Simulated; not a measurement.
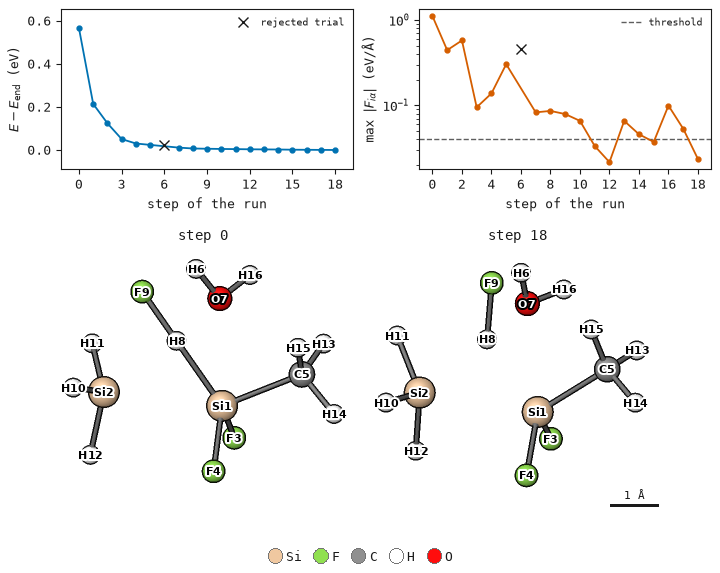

First and last geometry of a constrained relaxation of CH9F3OSi2, with the history of the run. A ball-and-stick model, seen at a tilt.

The reaction that was planned forms Si1–O7, H6–F9, Si2–H8 and breaks Si1–Si2, H6–O7, H8–F9 (atoms numbered from 1 in input order).

These are results of RKS PBE0-D4/def2-SVP, not measurements. Set-up: held fixed: the distance between atoms 1 (Si) and 7 (O), the distance between atoms 6 (H) and 9 (F), the distance between atoms 2 (Si) and 8 (H), the distance between atoms 1 (Si) and 2 (Si), the distance between atoms 6 (H) and 7 (O), the distance between atoms 8 (H) and 9 (F), counting from 1; force threshold 0.04 eV/Å; at most 150 steps.

Q: What do the curves and the structures tell?

A: It converged. F9 moves most after the best rigid fit: 0.86 Å. By element the largest moves are F 0.86 Å, H 0.66 Å, C 0.21 Å, O 0.19 Å, Si 0.18 Å. Some distances before and after: Si2–F9 2.477 → 3.093 Å, Si1–H8 1.734 → 2.000 Å, Si1–C5 1.899 → 1.850 Å, Si2–H10 1.452 → 1.488 Å. Bond angles that change, for instance: F3–Si1–F4 97.3° → 104.5°, H10–Si2–H11 119.6° → 112.9°, F3–Si1–C5 106.3° → 112.1°. Among other motions, groups turn about Si1–C5 by about 20°. The energy falls by 0.565 eV in 17 accepted moves (18 points after the start). The largest force component left free by the constraints goes from 1.1 to 0.023 eV/Å. The line search rejected the trial step at point 6 of the run, counted from 0. The forces were under the threshold at step 11 (counted from 0), but the run went on from there.

```json
{"step": "0", "E − E(0), eV": "0.0000", "largest force component, eV/Å": "1.1100", "note": ""}
{"step": "1", "E − E(0), eV": "-0.3515", "largest force component, eV/Å": "0.4426", "note": ""}
{"step": "2", "E − E(0), eV": "-0.4414", "largest force component, eV/Å": "0.5751", "note": ""}
{"step": "3", "E − E(0), eV": "-0.5148", "largest force component, eV/Å": "0.0949", "note": ""}
{"step": "4", "E − E(0), eV": "-0.5353", "largest force component, eV/Å": "0.1378", "note": ""}
{"step": "5", "E − E(0), eV": "-0.5417", "largest force component, eV/Å": "0.3031", "note": ""}
{"step": "6", "E − E(0), eV": "-0.5407", "largest force component, eV/Å": "0.4575", "note": "rejected"}
{"step": "7", "E − E(0), eV": "-0.5543", "largest force component, eV/Å": "0.0828", "note": ""}
{"step": "8", "E − E(0), eV": "-0.5584", "largest force component, eV/Å": "0.0860", "note": ""}
{"step": "9", "E − E(0), eV": "-0.5596", "largest force component, eV/Å": "0.0790", "note": ""}
{"step": "10", "E − E(0), eV": "-0.5606", "largest force component, eV/Å": "0.0658", "note": ""}
{"step": "11", "E − E(0), eV": "-0.5613", "largest force component, eV/Å": "0.0334", "note": ""}
{"step": "12", "E − E(0), eV": "-0.5622", "largest force component, eV/Å": "0.0216", "note": ""}
{"step": "13", "E − E(0), eV": "-0.5627", "largest force component, eV/Å": "0.0658", "note": ""}
{"step": "14", "E − E(0), eV": "-0.5632", "largest force component, eV/Å": "0.0459", "note": ""}
{"step": "15", "E − E(0), eV": "-0.5641", "largest force component, eV/Å": "0.0373", "note": ""}
{"step": "16", "E − E(0), eV": "-0.5645", "largest force component, eV/Å": "0.0993", "note": ""}
{"step": "17", "E − E(0), eV": "-0.5650", "largest force component, eV/Å": "0.0532", "note": ""}
{"step": "18", "E − E(0), eV": "-0.5654", "largest force component, eV/Å": "0.0235", "note": ""}
```

The PBE0-D4/def2-SVP run behind this (16 atoms in its input) took 29 s of wall time on one NVIDIA H100 GPU, with 4 threads of AMD EPYC 7R13. Launch command: `dft run in.yaml --threads 4 --pin off --events-out ev --progress --plain --max-ram 46080MiB --backend cuda --devices 0, --max-vram 37GiB`. The host and GPU were shared, and the program was a development build.
